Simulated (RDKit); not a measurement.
**One shape, several levels: C2H4F2O (SMILES FCOCF)**

Aim: a comparison of 3 runs (MMFF94, UFF, extended Hückel) of C2H4F2O. 

Program for the calculation: RDKit 2026.09.1.

### 1 The structure to begin with

C2H4F2O has 9 atoms, charge 0, and is taken as a singlet. SMILES: `FCOCF`. Geometry: relaxed at PBE0-D4/def2-TZVP. This is one conformer, not always the lowest.

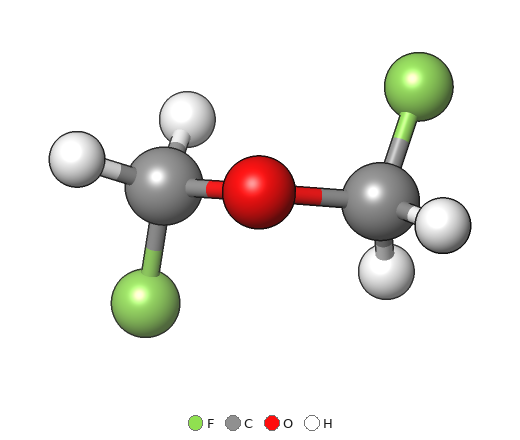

The structure, seen from a chosen angle (fluorine green, carbon grey, oxygen red, hydrogen white).

### 2 A single-point energy at MMFF94 (run 1)

mol.sdf

```

     RDKit          3D

  9  8  0  0  0  0  0  0  0  0999 V2000
    1.1505   -1.0739   -1.1070 F   0  0  0  0  0  0  0  0  0  0  0  0
    0.9206    0.2176   -0.6941 C   0  0  0  0  0  0  0  0  0  0  0  0
   -0.4328    0.4352   -0.5253 O   0  0  0  0  0  0  0  0  0  0  0  0
   -0.9773   -0.1518    0.5999 C   0  0  0  0  0  0  0  0  0  0  0  0
   -0.6014    0.5368    1.7295 F   0  0  0  0  0  0  0  0  0  0  0  0
    1.4770    0.3660    0.2362 H   0  0  0  0  0  0  0  0  0  0  0  0
    1.2557    0.8935   -1.4807 H   0  0  0  0  0  0  0  0  0  0  0  0
   -0.6431   -1.1864    0.7228 H   0  0  0  0  0  0  0  0  0  0  0  0
   -2.0607   -0.0833    0.5017 H   0  0  0  0  0  0  0  0  0  0  0  0
  2  1  1  0
  3  2  1  0
  4  3  1  0
  5  4  1  0
  6  2  1  0
  7  2  1  0
  8  4  1  0
  9  4  1  0
M  END
$$$$
```

ff.py

```python
import json
import numpy as np
from rdkit import Chem
from rdkit.Chem import AllChem

mol = Chem.MolFromMolFile("mol.sdf", removeHs=False)
symbols = [a.GetSymbol() for a in mol.GetAtoms()]
start = mol.GetConformer().GetPositions().copy()

props = AllChem.MMFFGetMoleculeProperties(mol, mmffVariant="MMFF94")
ff = AllChem.MMFFGetMoleculeForceField(mol, props)
e = ff.CalcEnergy()
g = np.array(ff.CalcGrad()).reshape(-1, 3)
print(f"MMFF94 energy {e:.5f} kcal/mol, gradient norm {np.linalg.norm(g):.4f} kcal/mol/angstrom")
print("atom  type  charge   gradient")
for i, a in enumerate(symbols):
    print(f"{a:<2}{i + 1:<3} {props.GetMMFFAtomType(i):4d} {props.GetMMFFPartialCharge(i):8.4f}  " + " ".join(f"{c:9.4f}" for c in g[i]))
names = ["Bond", "Angle", "StretchBend", "Oop", "Torsion", "VdW", "Ele"]
terms = []
for name in names:
    for other in names:
        getattr(props, f"SetMMFF{other}Term")(other == name)
    terms.append(AllChem.MMFFGetMoleculeForceField(mol, props).CalcEnergy())
    print(f"{name:<12} {terms[-1]:11.5f} kcal/mol")
json.dump(dict(symbols=symbols, start=start.tolist(), energy=e, gradient=g.tolist(), charges_other=[props.GetMMFFPartialCharge(i) for i in range(len(symbols))], atom_types=[str(props.GetMMFFAtomType(i)) for i in range(len(symbols))], energy_term_names=names, energy_terms=terms), open("results.json", "w"))
```

Command:

```sh
$ python ff.py
```

Output:

```text
MMFF94 energy -17.90105 kcal/mol, gradient norm 58.7804 kcal/mol/angstrom
atom  type  charge   gradient
F 1     11  -0.3400    12.5275  -13.1844   -3.5148
C 2      1   0.6200   -26.3956   11.6038   -4.9216
O 3      6  -0.5600    15.7493  -15.8097   18.7865
C 4      1   0.6200     0.6943   14.1859  -25.7444
F 5     11  -0.3400     0.1444    0.5801   18.5664
H 6      5   0.0000    -2.3618   -4.6808    2.3442
H 7      5   0.0000    -7.9436    1.3802   -0.2253
H 8      5   0.0000     5.3668    1.6658    1.1790
H 9      5   0.0000     2.2188    4.2590   -6.4701
Bond             1.27080 kcal/mol
Angle            3.04889 kcal/mol
StretchBend     -0.71112 kcal/mol
Oop              0.00000 kcal/mol
Torsion          1.64463 kcal/mol
VdW              2.45832 kcal/mol
Ele            -25.61257 kcal/mol
```

Wall time 0.22 s (1 thread of Intel Xeon Platinum 8259CL at 2.50GHz (Skylake/Cascade Lake), shared host).

### 3 A single-point energy at UFF (run 2)

mol.sdf is that of step 2.

job.py

```python
import json
import numpy as np
from rdkit import Chem
from rdkit.Chem import AllChem

m = Chem.MolFromMolFile("mol.sdf", removeHs=False)
symbols = [a.GetSymbol() for a in m.GetAtoms()]
start = m.GetConformer().GetPositions().copy()

ff = AllChem.UFFGetMoleculeForceField(m)
e = ff.CalcEnergy()
g = np.array(ff.CalcGrad()).reshape(-1, 3)
print(f"UFF energy {e:.5f} kcal/mol, gradient norm {np.linalg.norm(g):.4f} kcal/mol/angstrom")
json.dump(dict(symbols=symbols, start=start.tolist(), energy=e, gradient=g.tolist()), open("results.json", "w"))
```

Command:

```sh
$ python job.py
```

Output:

```text
UFF energy 9.73998 kcal/mol, gradient norm 81.9747 kcal/mol/angstrom
```

Wall time 0.22 s (1 thread of Intel Xeon Platinum 8259CL at 2.50GHz (Skylake/Cascade Lake), shared host).

### 4 Energy and one-electron properties at extended Hückel (run 3)

mol.xyz

```xyz
9

F      1.150500    -1.073900    -1.107000
C      0.920600     0.217600    -0.694100
O     -0.432800     0.435200    -0.525300
C     -0.977300    -0.151800     0.599900
F     -0.601400     0.536800     1.729500
H      1.477000     0.366000     0.236200
H      1.255700     0.893500    -1.480700
H     -0.643100    -1.186400     0.722800
H     -2.060700    -0.083300     0.501700
```

ff.py

```python
import json
import numpy as np
from rdkit import Chem
from rdkit.Chem import AllChem
from rdkit.Chem import rdDetermineBonds
from rdkit.Chem import rdEHTTools

m = Chem.MolFromXYZFile("mol.xyz")
symbols = [a.GetSymbol() for a in m.GetAtoms()]
start = m.GetConformer().GetPositions().copy()

ok, res = rdEHTTools.RunMol(m, keepOverlapAndHamiltonianMatrices=True)
if not ok:
    raise RuntimeError("the extended Hueckel run failed")
eps = np.array(res.GetOrbitalEnergies())
nel = res.numElectrons
homo = (nel + 1) // 2 - 1
print(f"{res.numOrbitals} orbitals, {nel} valence electrons, sum of one-electron energies {res.totalEnergy:.4f} eV")
for i in range(max(0, homo - 5), min(len(eps), homo + 4)):
    print(f"{i + 1:4d} {eps[i]:10.4f} eV", "(HOMO)" if i == homo else "(LUMO)" if i == homo + 1 else "")
q = np.array(res.GetAtomicCharges())
print("Mulliken charges:", " ".join(f"{a}{i + 1}={c:+.3f}" for i, (a, c) in enumerate(zip(symbols, q))))
op = res.GetReducedOverlapPopulationMatrix()
pairs = [(k, i, op[i * (i + 1) // 2 + k]) for i in range(len(symbols)) for k in range(i) if abs(op[i * (i + 1) // 2 + k]) > 0.1]
print("reduced overlap populations above 0.1")
for k, i, p in pairs:
    print(f"  {symbols[k]}{k + 1}-{symbols[i]}{i + 1} {p:7.3f}")
json.dump(dict(symbols=symbols, start=start.tolist(), energy=res.totalEnergy * 23.060548, homo=eps[homo], lumo=eps[homo + 1] if homo + 1 < len(eps) else None, orbital_energies=eps.round(4).tolist(), charges_mulliken=q.tolist(), bond_orders=[[k + 1, i + 1, round(p, 4)] for k, i, p in pairs], nel=nel), open("results.json", "w"))
```

Command:

```sh
$ python ff.py
```

Output:

```text
24 orbitals, 32 valence electrons, sum of one-electron energies -689.7008 eV
  11   -17.6350 eV
  12   -15.9219 eV
  13   -15.8760 eV
  14   -14.7214 eV
  15   -14.3828 eV
  16   -14.1456 eV (HOMO)
  17     0.3487 eV (LUMO)
  18     5.8250 eV
  19     6.5524 eV
Mulliken charges: F1=-0.596 C2=+1.014 O3=-0.816 C4=+1.014 F5=-0.596 H6=-0.004 H7=-0.006 H8=-0.004 H9=-0.006
reduced overlap populations above 0.1
  F1-C2   0.477
  C2-O3   0.602
  O3-C4   0.602
  C4-F5   0.477
  C2-H6   0.795
  C2-H7   0.799
  C4-H8   0.795
  C4-H9   0.799
```

It took 0.22 s on 1 thread of Intel Xeon Platinum 8259CL at 2.50GHz (Skylake/Cascade Lake), shared host.

Atomic charges (e):

| atom | Mulliken |
| --- | --- |
| F1 | -0.596 |
| C2 | +1.014 |
| O3 | -0.816 |
| C4 | +1.014 |
| F5 | -0.596 |
| H6 | -0.004 |
| H7 | -0.006 |
| H8 | -0.004 |
| H9 | -0.006 |

### 5 Overview of the runs

| run | level | task | energy (Eh) | largest force (eV/Å) | wall time |
| --- | --- | --- | --- | --- | --- |
| 1 | MMFF94 | energy | -0.028527 | 1.275 | 0.22 s |
| 2 | UFF | energy | 0.015522 | 2.624 | 0.22 s |
| 3 | extended Hückel | properties | -25.346037 | – | 0.22 s |

### 6 What came out

| quantity | value |
| --- | --- |
| run 3: sum of orbital energies | -25.34604 Eh |
| run 3: HOMO energy | -14.15 eV |
| run 3: LUMO energy | 0.35 eV |
| run 3: HOMO–LUMO gap | 14.49 eV |

What this shows: Force-field and semi-empirical energies have zeros of their own, so their totals don't compare. All runs together took 0.66 s, the longest 0.22 s.
